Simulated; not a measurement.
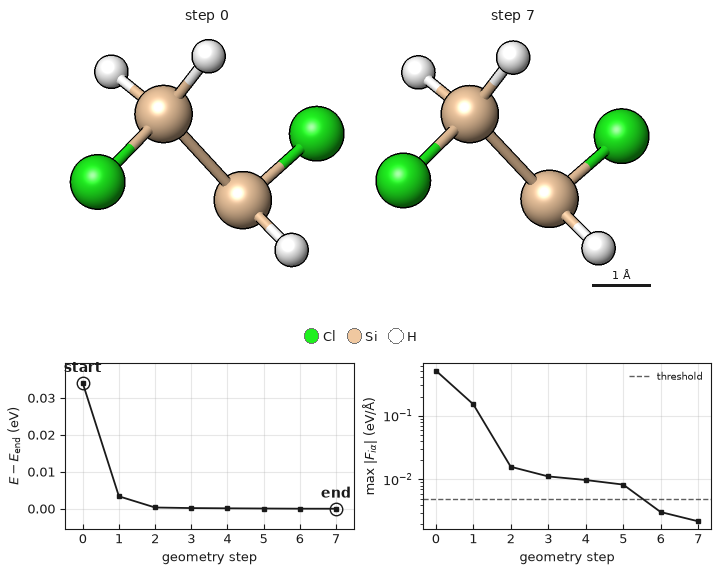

First and last geometry of a relaxation of Si₂H₃Cl₂ (multiplicity 2), with the history of the run. Style: ball-and-stick. Shown from a free direction.

The start comes from PBE-D4/def2-SVP.

The calculation used an electronic-structure code, UKS PBE0-D4/def2-TZVP.

Input
```yaml
crystal:
  periodic: [false, false, false]
  atoms:
    - {symbol: Cl, position_ang: [1.179189, 0.806617, -2.407343]}
    - {symbol: Si, position_ang: [0.681940, 1.180974, -0.404715]}
    - {symbol: Si, position_ang: [-0.189380, -0.814427, 0.481718]}
    - {symbol: Cl, position_ang: [-0.823579, -0.352929, 2.420519]}
    - {symbol: H, position_ang: [-0.310463, 2.321007, -0.367206]}
    - {symbol: H, position_ang: [-1.360199, -1.344181, -0.303017]}
    - {symbol: H, position_ang: [0.883692, -1.865062, 0.534444]}
basis:
  gaussian: {orbitals: def2-TZVP}
magnetization: {spin_polarized: true, initial_magnetization: 1}
hamiltonian: {xc: pbe0, dispersion: d4}
relax: {f_tol: 0.005, max_steps: 150}
```

Read the history and describe the run.

It converged. The energy falls by 0.034 eV in 7 geometry steps. Largest force component: 0.51 eV/Å at the start, 0.0022 eV/Å at the end. The largest move after the best rigid fit is that of Cl1, 0.050 Å. Largest moves by element: Cl 0.050 Å, H 0.041 Å, Si 0.030 Å. Some distances before and after: Cl1–Si2 2.097 → 2.062 Å, Si3–Cl4 2.091 → 2.060 Å, Si2–H5 1.512 → 1.490 Å, Si3–H7 1.503 → 1.482 Å. The run took roughly 60 core-seconds on a shared host.
